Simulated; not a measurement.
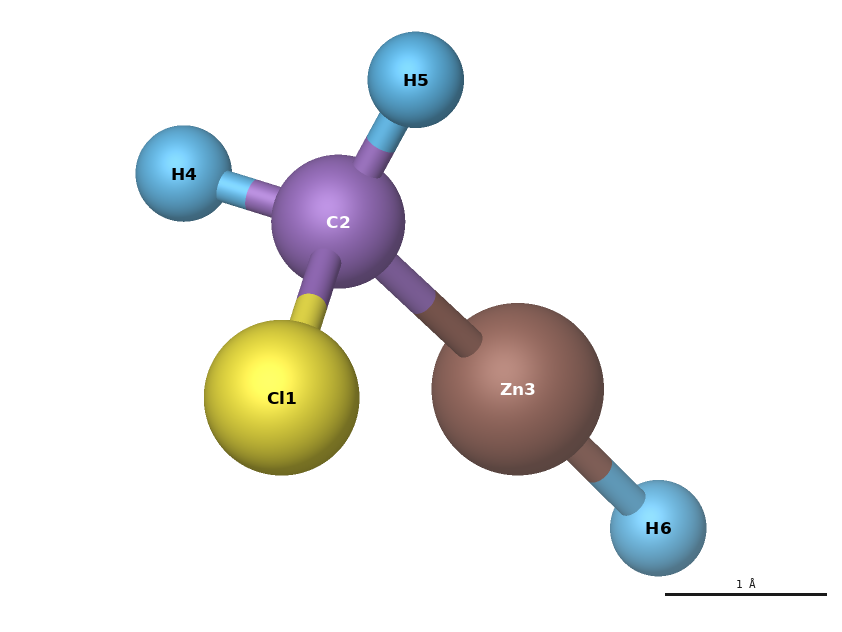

The view is orthographic, and the bar gives the scale. The computed structure is the end point of a PBE0-D4/def2-TZVP optimisation. No frequency run is at hand to confirm it as a minimum.

Reconstruct the coordinates (Å) as seen: x to the right, y up, z towards the viewer, origin at the mean of the atomic positions.

```xyz
6
CH3ClZn
Cl  -0.73  -0.62   1.72
C   -0.38   0.48   0.33
Zn   0.74  -0.57  -0.89
H   -1.34   0.78  -0.09
H    0.10   1.36   0.74
H    1.61  -1.43  -1.81
```

Time and hardware: the PBE0-D4/def2-TZVP relaxation behind this (6 atoms in its input) took 28 s of wall time on 2 threads of Arm Neoverse V2. The host was shared, so the time is rough. The program was a development build.
